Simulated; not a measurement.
# Ligand exchange: C2H7BO2 + GeH(CH3)3 → CH5BO2 + Ge(CH3)4

Species: C2H7BO2 `COB(C)O`, singlet; GeH(CH3)3, singlet; CH5BO2 `COBO`, singlet; Ge(CH3)4 (tetramethylgermane), singlet. The partners trade CH3 for H: B–CH3 and Ge–H bonds give way to B–H and Ge–CH3.

Shapes, held fixed at every level: PBE0-D4/def2-TZVP. Flexible molecules stand in one conformer, not always the lowest. Programs: an electronic-structure code. Electronic energies: no zero-point or thermal term.

```
                level                    kind  ΔE (kJ/mol)  less CCSD(T)/def2-TZVPP
     SPW92/def2-TZVPP                     LDA        +22.9                    +13.0
    PBE-D4/def2-TZVPP                     GGA        +14.9                     +5.0
   PBE0-D4/def2-TZVPP           global hybrid        +15.8                     +5.9
r2SCAN0-D4/def2-TZVPP           global hybrid        +17.2                     +7.3
   wB97M-V/def2-TZVPP  range-separated hybrid        +14.8                     +4.9
     CCSD(T)/def2-SVP   coupled cluster or CI        +20.3                    +10.4
      CCSD/def2-TZVPP   coupled cluster or CI        +11.0                     +1.1
   CCSD(T)/def2-TZVPP   coupled cluster or CI         +9.9                      0.0
```

The highest level, CCSD(T)/def2-TZVPP, gives ΔE = +9.9 kJ/mol; the levels span +9.9 to +22.9. The column of differences is taken from that level and isn't an error. No measured value is set beside it here. Relativity is left out for Ge. Outer-core shells of Ge are correlated, in sets that cover them unevenly.

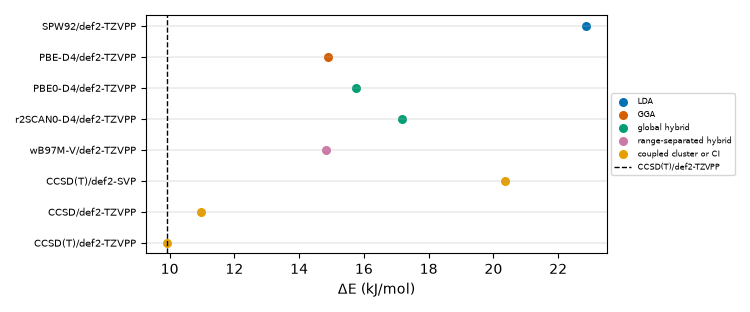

The values of the table, level by level.

Cost: 31 timed runs behind this (inputs of 9 to 17 atoms) took 0.9 s to 2.8 min of wall time each (median 3.6 s), on 2 to 4 threads of AMD EPYC 7R13 or Intel Xeon Platinum 8488C (where recorded), plus one NVIDIA H100 GPU for 7 of the runs. Some hosts and some GPUs were shared with other jobs. The program was a development build.
